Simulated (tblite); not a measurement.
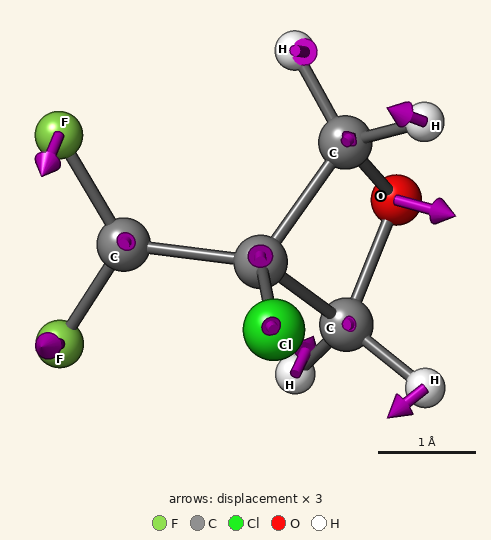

This is a relaxation of C₄H₄ClF₂O (multiplicity 2). The starting structure is drawn; purple arrows show the displacements, 3 times their true length. The two geometries are superimposed by the best rigid fit.

The picture is a ball-and-stick view, seen at a tilt.

The calculation used GFN2-xTB geometry optimisation, gas phase in tblite. 

Describe the change and its energy.

Over 43 geometry steps the energy falls by 5.40 kcal/mol. The largest move after the best rigid fit is that of the O atom, 0.25 Å. By element the largest moves are O 0.25 Å, F 0.22 Å, H 0.19 Å, C 0.12 Å, Cl 0.08 Å. Among the contacts that change: C–Cl 1.810 → 1.853 Å, C–C 1.484 → 1.448 Å, C–O 1.445 → 1.426 Å, C–F 1.349 → 1.332 Å. Among the angles between lasting bonds that change: F–C–F 119.7° → 110.6°, C–C–C 113.3° → 116.6°, C–O–C 89.8° → 92.9°.

Timing: the GFN2-xTB geometry optimisation behind this (12 atoms in its input) took 0.76 s on one thread of Intel Xeon at 2.5 GHz, with a peak memory of 0.18 GiB. The host was shared, so the time is rough.
